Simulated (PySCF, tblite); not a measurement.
# C₂HO−: changes of charge

Aim: compute the changes of charge of C₂HO− (`C#C[O-]`).

Programs: tblite 0.8.0 and PySCF 2.14.0, with routines of our own; each step states its level. All values are computed. Atoms count from 0.

## Step 1: The system as given

4 atoms, charge -1, multiplicity 1; geometry from: start built from the parent or by distance geometry.

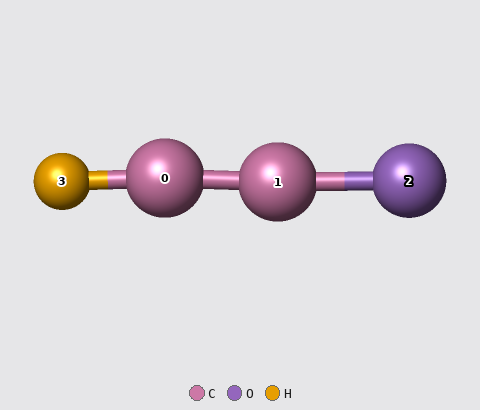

The starting geometry (carbon pink, oxygen purple, hydrogen amber).

## Step 2: Relaxing the molecule with GFN2-xTB

The job: settings as JSON, then the geometry in Å.

```
{"job": {"kind": "relax", "xc": "GFN2-xTB", "basis": "xTB"}, "charge": -1, "multiplicity": 1}
C     -0.632100    -0.007600    -0.022100
C      0.498200    -0.000600    -0.390200
O      1.831100    -0.010500    -0.761000
H     -1.676700     0.028200     0.255900
```

Command:

```bash
> OMP_NUM_THREADS=1 python redox_run.py task.json out
```

One launch serves the whole session: the jobs run in the order shown.

Standard output:

```text
step      E/eV     max force
  0    -243.47286    8.638
  1    -243.01439   15.467
  2    -243.98462    2.093
  3    -244.02854    1.161
  4    -244.04498    0.484
  5    -244.04615    0.047
  6    -244.04623    0.044
  7    -244.04654    0.066
  8    -244.04694    0.108
  9    -244.04754    0.150
 10    -244.04847    0.202
 11    -244.05027    0.318
 12    -244.05328    0.346
 13    -244.06088    0.324
 14    -244.06383    0.312
 15    -244.06070    0.426
 16    -244.06767    0.120
 17    -244.06829    0.062
 18    -244.06843    0.025
 19    -244.06845    0.023
 20    -244.06847    0.017
 21    -244.06849    0.009
```

Step by step: (the energy doesn't fall at every step)

| step | energy from step 0 (eV) | largest force (eV/Å) |
| --- | --- | --- |
| 0 | 0.0000 | 8.6383 |
| 1 | 0.4585 | 15.4669 |
| 2 | -0.5118 | 2.0928 |
| 3 | -0.5557 | 1.1611 |
| 4 | -0.5721 | 0.4840 |
| 5 | -0.5733 | 0.0466 |
| 6 | -0.5734 | 0.0442 |
| 7 | -0.5737 | 0.0655 |
| 8 | -0.5741 | 0.1084 |
| 9 | -0.5747 | 0.1502 |
| 10 | -0.5756 | 0.2018 |
| 11 | -0.5774 | 0.3181 |
| 12 | -0.5804 | 0.3457 |
| 13 | -0.5880 | 0.3235 |
| 14 | -0.5910 | 0.3119 |
| 15 | -0.5878 | 0.4262 |
| 16 | -0.5948 | 0.1205 |
| 17 | -0.5954 | 0.0619 |
| 18 | -0.5956 | 0.0247 |
| 19 | -0.5956 | 0.0228 |
| 20 | -0.5956 | 0.0167 |
| 21 | -0.5956 | 0.0094 |

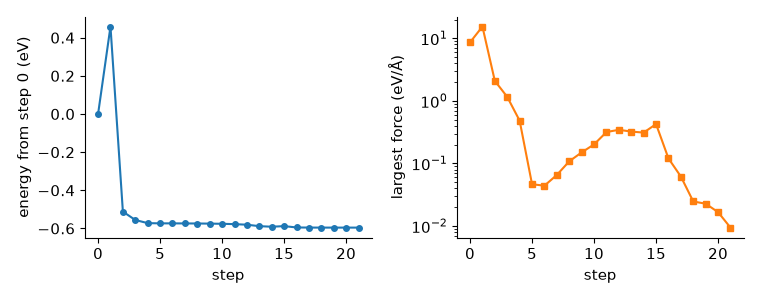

Energy and force, step by step.

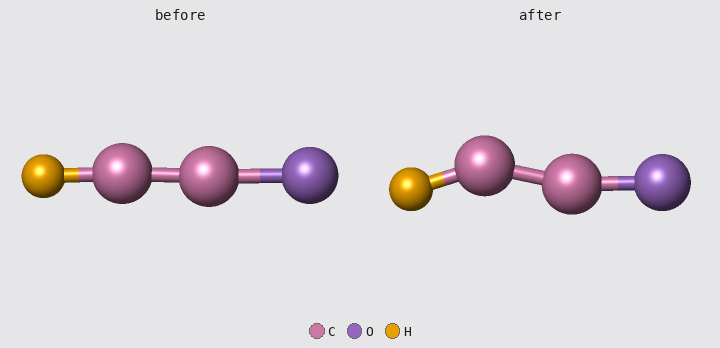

Before and after, at one scale.

Distances of close pairs at the start and the end, largest changes first:

| bond | before (Å) | after (Å) | change (Å) |
| --- | --- | --- | --- |
| C1–O2 | 1.384 | 1.238 | -0.146 |
| C0–C1 | 1.189 | 1.224 | +0.035 |
| C0–H3 | 1.082 | 1.061 | -0.021 |

The end geometry stands in the next job.

## Step 3: Vibrational analysis with GFN2-xTB

The job: settings as JSON, then the geometry in Å.

```
{"job": {"kind": "ir", "xc": "GFN2-xTB", "basis": "xTB"}, "charge": -1, "multiplicity": 1}
C     -0.580089    -0.113189     0.108886
C      0.514194     0.027892    -0.421020
O      1.706463     0.003051    -0.751617
H     -1.620100     0.091791     0.146403
```

Standard output:

```text
mode    cm-1     km/mol
  1     397.8     61.13
  2     556.8      7.91
  3     571.9     31.42
  4    1258.3    119.89
  5    2298.4    897.00
  6    3207.8     88.05
ZPE 49.592  H(298)-E 61.310  G(298)-E -9.890 kJ/mol  S 238.81 J/(mol K)
```

Which atoms move in the most intense modes:

| cm⁻¹ | km/mol | atoms |
| --- | --- | --- |
| 398 | 61.1 | C1 50 %, C0 26 %, H3 16 % |
| 557 | 7.9 | H3 50 %, C1 38 %, O2 11 % |
| 572 | 31.4 | H3 71 %, C1 19 % |
| 1258 | 119.9 | O2 54 %, C0 37 % |
| 2298 | 897.0 | C1 66 %, C0 21 % |
| 3208 | 88.0 | H3 87 %, C0 12 % |

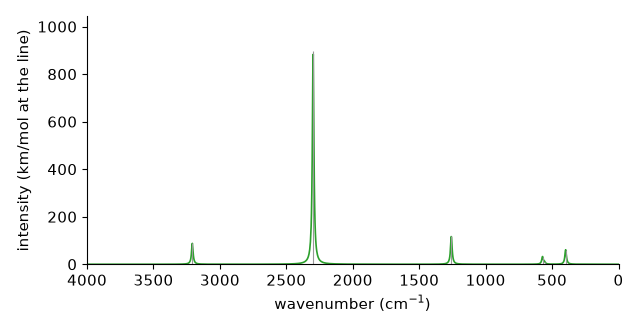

The infrared spectrum from these modes, unscaled. Lines are broadened to a width of 14 cm⁻¹ (Lorentzian).

## Step 4: Optimising the geometry at PBE0-D3(BJ)/ma-def2-SVP

The job: settings as JSON, then the geometry in Å.

```
{"job": {"xc": "PBE0", "basis": "ma-def2-SVP", "d3": "d3bj", "grid": 1, "kind": "geom"}, "charge": -1, "multiplicity": 1}
C     -0.580089    -0.113189     0.108886
C      0.514194     0.027892    -0.421020
O      1.706463     0.003051    -0.751617
H     -1.620100     0.091791     0.146403
```

Standard output:

```text
step   0  E = -151.72215164  max force = 0.084207
step   1  E = -151.72172106  max force = 0.024219
step   2  E = -151.72563891  max force = 0.010260
step   3  E = -151.72639889  max force = 0.003322
step   4  E = -151.72513129  max force = 0.011143
step   5  E = -151.72630025  max force = 0.004257
step   6  E = -151.72650287  max force = 0.001368
step   7  E = -151.72653108  max force = 0.000643
step   8  E = -151.72654876  max force = 0.000998
step   9  E = -151.72657845  max force = 0.001696
step  10  E = -151.72658836  max force = 0.000605
step  11  E = -151.72659062  max force = 0.000071
optimisation converged
```

Run time: 5.9 s. Hardware: 1 thread of Arm Neoverse V2, shared host.

The steps of the relaxation: (the energy doesn't fall at every step)

| step | energy from step 0 (eV) | largest force component (eV/Å) |
| --- | --- | --- |
| 0 | 0.0000 | 4.3301 |
| 1 | 0.0117 | 1.2454 |
| 2 | -0.0949 | 0.5276 |
| 3 | -0.1156 | 0.1708 |
| 4 | -0.0811 | 0.5730 |
| 5 | -0.1129 | 0.2189 |
| 6 | -0.1184 | 0.0703 |
| 7 | -0.1192 | 0.0331 |
| 8 | -0.1197 | 0.0513 |
| 9 | -0.1205 | 0.0872 |
| 10 | -0.1207 | 0.0311 |
| 11 | -0.1208 | 0.0037 |

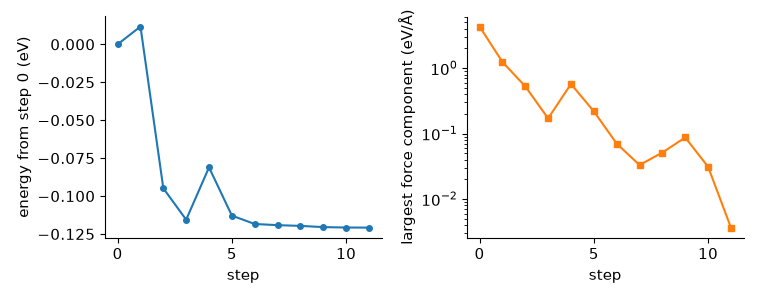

Energy and largest force along the relaxation.

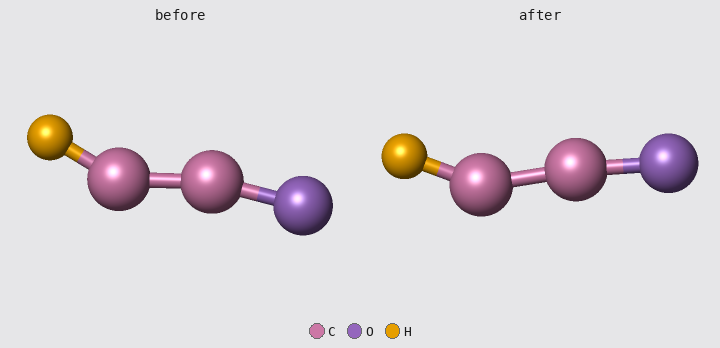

The geometry before (left) and after (right).

Distances of close pairs at the start and the end, largest changes first:

```
 bond  before (Å)  after (Å)  change (Å)
C0–C1       1.224      1.260      +0.036
C1–O2       1.238      1.220      -0.017
C0–H3       1.061      1.076      +0.015
```

The end geometry stands in the next job.

```csv
at the end point,value
"rotational constants (GHz, main isotopes)","2342.2, 10.609, 10.562"
```

## Step 5: Harmonic vibrations (C₂HO−): PBE0-D3(BJ)/ma-def2-SVP

The job: settings as JSON, then the geometry in Å.

```
{"job": {"xc": "PBE0", "basis": "ma-def2-SVP", "d3": "d3bj", "grid": 2, "kind": "hessian"}, "charge": -1, "multiplicity": 1}
C     -0.493753    -0.202067     0.229064
C      0.510265     0.051706    -0.487886
O      1.540788     0.230552    -1.116268
H     -1.536447    -0.072019     0.460969
```

Standard output:

```text
coarse grid: 3880 points
cycle   1  E = -151.5846458886  dE =  3.627e-01  |g| = 6.831e-01  |ddm| = 2.843e+00
cycle   2  E = -151.3458414484  dE =  2.388e-01  |g| = 1.275e+00  |ddm| = 4.331e+00
cycle   3  E = -151.6783984529  dE = -3.326e-01  |g| = 2.721e-01  |ddm| = 3.724e+00
cycle   4  E = -151.6963479887  dE = -1.795e-02  |g| = 7.550e-02  |ddm| = 3.399e-01
cycle   5  E = -151.6976024318  dE = -1.254e-03  |g| = 2.872e-02  |ddm| = 2.037e-01
cycle   6  E = -151.6978245011  dE = -2.221e-04  |g| = 4.207e-03  |ddm| = 5.548e-02
cycle   7  E = -151.6978293317  dE = -4.831e-06  |g| = 4.661e-04  |ddm| = 1.041e-02
final grid: 39000 points
cycle   8  E = -151.7265784466  dE =  4.943e-06  |g| = 8.900e-03  |ddm| = 4.410e-02
cycle   9  E = -151.7265099884  dE =  6.846e-05  |g| = 1.985e-02  |ddm| = 2.354e-02
cycle  10  E = -151.7265938574  dE = -8.387e-05  |g| = 1.664e-03  |ddm| = 1.704e-02
cycle  11  E = -151.7265946391  dE = -7.817e-07  |g| = 1.856e-04  |ddm| = 3.288e-03
cycle  12  E = -151.7265946453  dE = -6.201e-09  |g| = 6.957e-05  |ddm| = 3.748e-04
cycle  13  E = -151.7265946467  dE = -1.396e-09  |g| = 9.960e-06  |ddm| = 2.212e-04
cycle  14  E = -151.7265946467  dE = -3.368e-11  |g| = 1.087e-06  |ddm| = 5.584e-05
converged SCF energy = -151.7265946467

mode    cm-1
  1     288.5
  2     589.5
  3     590.6
  4    1275.0
  5    2154.2
  6    3438.7
ZPE 49.864  H(298)-E 61.823  G(298)-E -9.651 kJ/mol  S 239.73 J/(mol K)
```

It took 8.3 s on 1 thread of Arm Neoverse V2, shared host; peak memory 0.68 GiB.

Zero-point energy 49.86 kJ/mol (xTB gave 49.59).

## Step 6: Single point (C2HO−): wB97X-D3(BJ)/ma-def2-TZVP

Geometry: PBE0-D3(BJ)/ma-def2-SVP.

The job: settings as JSON, then the geometry in Å.

```
{"job": {"kind": "sp", "xc": "wB97X", "basis": "ma-def2-TZVP", "d3": "d3bj", "grid": 2}, "charge": -1, "multiplicity": 1}
C     -0.493753    -0.202067     0.229064
C      0.510265     0.051706    -0.487886
O      1.540788     0.230552    -1.116268
H     -1.536447    -0.072019     0.460969
```

Standard output:

```text
coarse grid: 3880 points
cycle   1  E = -151.9954018434  dE =  3.607e-01  |g| = 7.137e-01  |ddm| = 1.807e+00
cycle   2  E = -151.9675998835  dE =  2.780e-02  |g| = 9.061e-01  |ddm| = 1.247e+00
cycle   3  E = -152.1048948495  dE = -1.373e-01  |g| = 1.213e-01  |ddm| = 5.763e-01
cycle   4  E = -152.1079792577  dE = -3.084e-03  |g| = 3.932e-02  |ddm| = 1.621e-01
cycle   5  E = -152.1083700269  dE = -3.908e-04  |g| = 1.342e-02  |ddm| = 6.526e-02
cycle   6  E = -152.1084261237  dE = -5.610e-05  |g| = 3.899e-03  |ddm| = 2.485e-02
cycle   7  E = -152.1084339069  dE = -7.783e-06  |g| = 8.408e-04  |ddm| = 2.905e-02
final grid: 39000 points
cycle   8  E = -152.1060298306  dE = -1.370e-05  |g| = 3.867e-03  |ddm| = 5.151e-02
cycle   9  E = -152.1060279052  dE =  1.925e-06  |g| = 5.129e-03  |ddm| = 1.301e-02
cycle  10  E = -152.1060324109  dE = -4.506e-06  |g| = 3.595e-04  |ddm| = 3.435e-03
cycle  11  E = -152.1060324697  dE = -5.879e-08  |g| = 2.146e-04  |ddm| = 4.256e-03
cycle  12  E = -152.1060324909  dE = -2.120e-08  |g| = 5.451e-05  |ddm| = 2.187e-03
cycle  13  E = -152.1060324977  dE = -6.815e-09  |g| = 1.364e-05  |ddm| = 2.473e-03
converged SCF energy = -152.1060324977
```

Wall time 1.2 s (1 thread of Arm Neoverse V2, shared host).

## Step 7: Single point (C2HO radical): wB97X-D3(BJ)/ma-def2-TZVP

Geometry: PBE0-D3(BJ)/ma-def2-SVP, that of another charge or spin state.

The job: settings as JSON, then the geometry in Å.

```
{"job": {"kind": "sp", "xc": "wB97X", "basis": "ma-def2-TZVP", "d3": "d3bj", "grid": 2}, "charge": 0, "multiplicity": 2}
C     -0.493753    -0.202067     0.229064
C      0.510265     0.051706    -0.487886
O      1.540788     0.230552    -1.116268
H     -1.536447    -0.072019     0.460969
```

Standard output:

```text
final grid: 39000 points
cycle   1  E = -152.0194019565  dE = -3.625e-10  |g| = 7.748e-06  |ddm| = 2.733e-05
converged SCF energy = -152.0194019565
```

It took 5.2 s on 1 thread of Arm Neoverse V2, shared host.

## Step 8: Optimising the geometry with GFN2-xTB

This step treats C2HO radical, labelled `[CH]=C=O` (the label fixes atoms and charge, not where charge and spin sit).

The job: settings as JSON, then the geometry in Å.

```
{"job": {"kind": "relax", "xc": "GFN2-xTB", "basis": "xTB"}, "charge": 0, "multiplicity": 2}
C     -0.477500    -0.208200     0.223800
C      0.499500     0.060400    -0.510900
O      1.558200     0.222900    -1.113100
H     -1.538900    -0.057400     0.440400
```

Standard output:

```text
step      E/eV     max force
  0    -237.34083    4.103
  1    -237.16735   10.227
  2    -237.47482    1.090
  3    -237.48662    0.362
  4    -237.48999    0.319
  5    -237.49142    0.203
  6    -237.49480    0.365
  7    -237.50067    0.720
  8    -237.50516    0.642
  9    -237.50992    0.275
 10    -237.51328    0.350
 11    -237.51722    0.513
 12    -237.52111    0.533
 13    -237.52309    0.231
 14    -237.52305    0.230
 15    -237.52379    0.043
 16    -237.52385    0.023
 17    -237.52391    0.005
```

The steps of the relaxation: (the energy doesn't fall at every step)

| step | energy from step 0 (eV) | largest force (eV/Å) |
| --- | --- | --- |
| 0 | 0.0000 | 4.1027 |
| 1 | 0.1735 | 10.2267 |
| 2 | -0.1340 | 1.0900 |
| 3 | -0.1458 | 0.3615 |
| 4 | -0.1492 | 0.3186 |
| 5 | -0.1506 | 0.2029 |
| 6 | -0.1540 | 0.3652 |
| 7 | -0.1598 | 0.7198 |
| 8 | -0.1643 | 0.6416 |
| 9 | -0.1691 | 0.2755 |
| 10 | -0.1724 | 0.3499 |
| 11 | -0.1764 | 0.5126 |
| 12 | -0.1803 | 0.5326 |
| 13 | -0.1823 | 0.2309 |
| 14 | -0.1822 | 0.2301 |
| 15 | -0.1830 | 0.0431 |
| 16 | -0.1830 | 0.0231 |
| 17 | -0.1831 | 0.0055 |

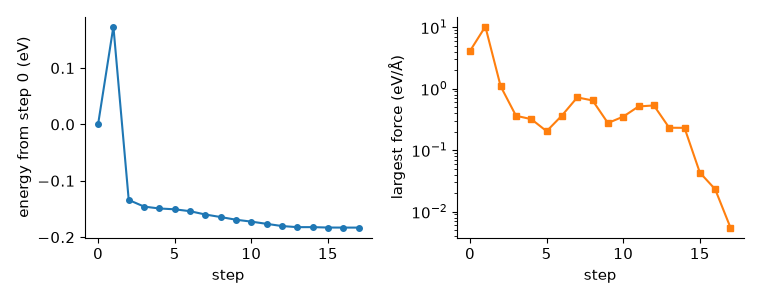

Energy and largest force along the relaxation.

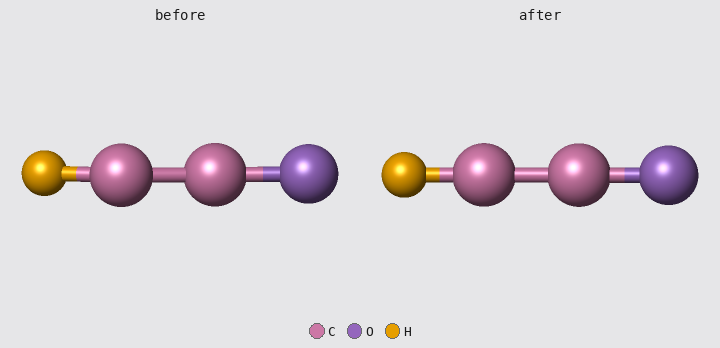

Before and after, at one scale.

Close pairs (by a distance rule), those that changed most:

| bond | before (Å) | after (Å) | change (Å) |
| --- | --- | --- | --- |
| C1–O2 | 1.229 | 1.178 | -0.051 |
| C0–H3 | 1.094 | 1.047 | -0.047 |
| C0–C1 | 1.252 | 1.249 | -0.002 |

The final coordinates are the input of the step that follows.

## Step 9: Infrared spectrum with GFN2-xTB

The job: settings as JSON, then the geometry in Å.

```
{"job": {"kind": "ir", "xc": "GFN2-xTB", "basis": "xTB"}, "charge": 0, "multiplicity": 2}
C     -0.567571    -0.059444     0.066619
C      0.530887     0.062615    -0.515497
O      1.566702     0.177463    -1.064433
H     -1.488697    -0.162916     0.553482
```

Standard output:

```text
mode    cm-1     km/mol
  1     279.7     56.39
  2     280.3     56.39
  3     491.5      0.06
  4     491.7      0.06
  5    1340.9     54.26
  6    2225.8    313.45
  7    3403.2     53.60
ZPE 50.919  H(298)-E 63.172  G(298)-E -8.576 kJ/mol  S 240.64 J/(mol K)
```

Which atoms move in the most intense modes:

| cm⁻¹ | km/mol | atoms |
| --- | --- | --- |
| 280 | 56.4 | H3 43 %, C0 27 %, C1 27 % |
| 280 | 56.4 | H3 43 %, C0 27 %, C1 27 % |
| 492 | 0.1 | C1 44 %, H3 43 %, O2 13 % |
| 492 | 0.1 | C1 44 %, H3 43 %, O2 13 % |
| 1341 | 54.3 | O2 48 %, C0 46 % |
| 2226 | 313.4 | C1 70 %, C0 14 %, O2 13 % |
| 3403 | 53.6 | H3 89 %, C0 11 % |

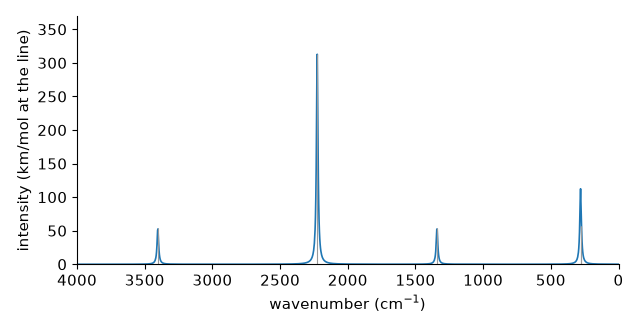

The infrared spectrum from these modes, unscaled. Lines are broadened to a width of 14 cm⁻¹ (Lorentzian).

## Step 10: Optimising the geometry at PBE0-D3(BJ)/ma-def2-SVP

This step treats C₂HO radical, labelled `[CH]=C=O` (the label fixes atoms and charge, not where charge and spin sit).

The job: settings as JSON, then the geometry in Å.

```
{"job": {"xc": "PBE0", "basis": "ma-def2-SVP", "d3": "d3bj", "grid": 1, "kind": "geom"}, "charge": 0, "multiplicity": 2}
C     -0.567571    -0.059444     0.066619
C      0.530887     0.062615    -0.515497
O      1.566702     0.177463    -1.064433
H     -1.488697    -0.162916     0.553482
```

Standard output:

```text
step   0  E = -151.64193115  max force = 0.020780
step   1  E = -151.64305631  max force = 0.002980
step   2  E = -151.64306284  max force = 0.000110
optimisation converged
```

It took 2.3 s on 1 thread of Arm Neoverse V2, shared host.

Relaxation path:

| step | energy from step 0 (eV) | largest force component (eV/Å) |
| --- | --- | --- |
| 0 | 0.0000 | 1.0686 |
| 1 | -0.0306 | 0.1532 |
| 2 | -0.0308 | 0.0057 |

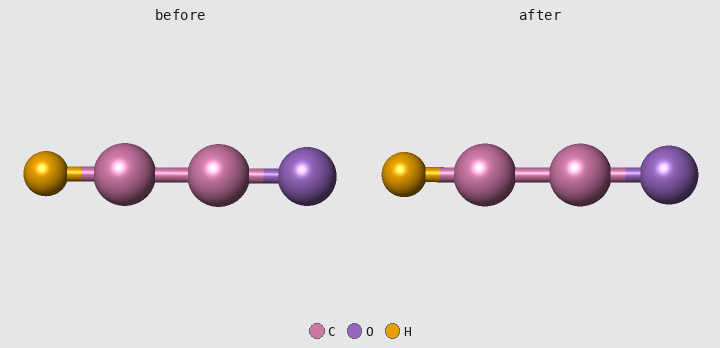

The geometry before (left) and after (right).

Close pairs (by a distance rule), those that changed most:

```
 bond  before (Å)  after (Å)  change (Å)
C0–H3       1.047      1.073      +0.026
C0–C1       1.249      1.269      +0.020
C1–O2       1.178      1.180      +0.002
```

The end geometry stands in the next job.

```csv
at the end point,value
point group (found at 0.08 Å tolerance),Cinfv
"rotational constants (GHz, main isotopes)","10.735, 10.735"
dipole moment (D),2.20
⟨S²⟩,0.762
```

## Step 11: Harmonic vibrations (C2HO radical, [CH]=C=O): PBE0-D3(BJ)/ma-def2-SVP

The job: settings as JSON, then the geometry in Å.

```
{"job": {"xc": "PBE0", "basis": "ma-def2-SVP", "d3": "d3bj", "grid": 2, "kind": "hessian"}, "charge": 0, "multiplicity": 2}
C     -0.567820    -0.067376     0.072117
C      0.543271     0.067960    -0.525371
O      1.576799     0.194091    -1.080729
H     -1.510143    -0.177776     0.574294
```

Standard output:

```text
coarse grid: 3880 points
cycle   1  E = -151.5467571360  dE =  4.615e-01  |g| = 3.927e-01  |ddm| = 2.030e+00
cycle   2  E = -151.2072439761  dE =  3.395e-01  |g| = 9.924e-01  |ddm| = 9.716e-01
cycle   3  E = -151.6104528363  dE = -4.032e-01  |g| = 7.576e-02  |ddm| = 6.886e-01
cycle   4  E = -151.6122897182  dE = -1.837e-03  |g| = 5.294e-02  |ddm| = 1.200e-01
cycle   5  E = -151.6138572072  dE = -1.567e-03  |g| = 1.165e-02  |ddm| = 5.891e-02
cycle   6  E = -151.6139745054  dE = -1.173e-04  |g| = 4.522e-03  |ddm| = 1.680e-02
cycle   7  E = -151.6140103290  dE = -3.582e-05  |g| = 1.682e-03  |ddm| = 1.144e-02
cycle   8  E = -151.6140157784  dE = -5.449e-06  |g| = 3.994e-04  |ddm| = 5.189e-03
final grid: 39000 points
cycle   9  E = -151.6430549214  dE =  1.851e-06  |g| = 5.998e-03  |ddm| = 2.368e-02
cycle  10  E = -151.6429967513  dE =  5.817e-05  |g| = 1.344e-02  |ddm| = 1.246e-02
cycle  11  E = -151.6430691134  dE = -7.236e-05  |g| = 7.466e-04  |ddm| = 9.065e-03
cycle  12  E = -151.6430694345  dE = -3.211e-07  |g| = 1.454e-04  |ddm| = 7.919e-04
cycle  13  E = -151.6430694702  dE = -3.571e-08  |g| = 9.595e-05  |ddm| = 3.049e-04
cycle  14  E = -151.6430694837  dE = -1.347e-08  |g| = 4.495e-05  |ddm| = 2.144e-04
cycle  15  E = -151.6430694862  dE = -2.466e-09  |g| = 6.053e-06  |ddm| = 1.139e-04
cycle  16  E = -151.6430694862  dE = -5.173e-11  |g| = 1.556e-06  |ddm| = 1.525e-05
converged SCF energy = -151.6430694862

mode    cm-1
  1    -178.5
  2     469.3
  3     534.2
  4     563.2
  5    1334.6
  6    2156.7
  7    3475.6
ZPE 52.110  H(298)-E 64.027  G(298)-E -7.442 kJ/mol  S 239.71 J/(mol K)
```

Run time: 15 s. Hardware: 1 thread of Arm Neoverse V2, shared host; peak memory 0.75 GiB.

Zero-point energy 52.11 kJ/mol (xTB gave 50.92). The log holds an imaginary mode, so this geometry is no minimum and the value is not that of one.

[end of part 1 of 3]
